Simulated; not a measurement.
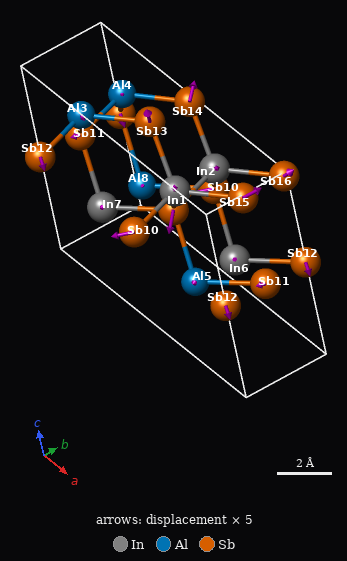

A relaxation of a crystal of AlInSb₂ (a generated structure, set up in P1) (coarse preliminary run). The starting structure is drawn; purple arrows show the displacements (the part carried along by the change of the cell is left out), magnified 5 times.

Style: ball-and-stick. Shown: the cell of the calculation (origin shifted), slightly off an axis.

Case: Al and In exchanged on 2 pairs of sites drawn at random in a supercell of the crystal.

Method: DFT PBE, scalar-relativistic, plane waves, PAW. Settings: plane-wave cutoff 420 eV; k-point mesh 2 × 2 × 2; occupations gaussian; smearing width 0.1 eV; mesh shifted by (0.5, 0.5, 0.5); no spin polarisation; cell and atoms relaxed; force threshold 0.04 eV/Å; at most 50 steps.

### Which element moves most?

Antimony: up to 0.19 Å, against 0.05 Å for aluminium.

### What did the optimiser do to the structure, and how much energy did it gain?

Over 3 accepted moves (4 points after the start) the energy falls by 0.932 eV per cell of the calculation. The largest force component goes from 1.7 to 0.035 eV/Å. Pressure: 0.57 GPa at the start and −0.02 GPa at the end. The SCF was repeated once at an unchanged geometry on a basis and grid sized afresh for the cell, which shifted the energy by 0.2 meV per cell of the calculation at most. A Sb atom moves most relative to the cell: 0.19 Å roughly along [0 −1 −2]. By element the largest moves are Sb 0.19 Å, Al 0.05 Å, In 0.05 Å. Cell: a 9.077 → 9.034 Å (−0.5 %), b 9.077 → 9.023 Å (−0.6 %), c 9.086 → 9.026 Å (−0.7 %), α 120.0° → 118.8°, β 120.0° → 118.8°, γ 90.0° → 92.2°. Volume −0.1 %. Some distances before and after: Al–Sb 2.921 → 2.712 Å, Al–Sb 2.864 → 2.683 Å, Al–Sb 2.876 → 2.715 Å, Al–Sb 2.841 → 2.685 Å. Bond angles that change, for instance: Sb–In–Sb 106.3° → 114.3°, Sb–Al–Sb 106.8° → 114.5°, In–Sb–In 112.5° → 105.0°. The space group stays P1 (No. 1). Cost: 15 s on 4 threads of AMD EPYC 9R45 96-Core Processor (Zen 5), on a shared host, peak memory 1.5 GiB.
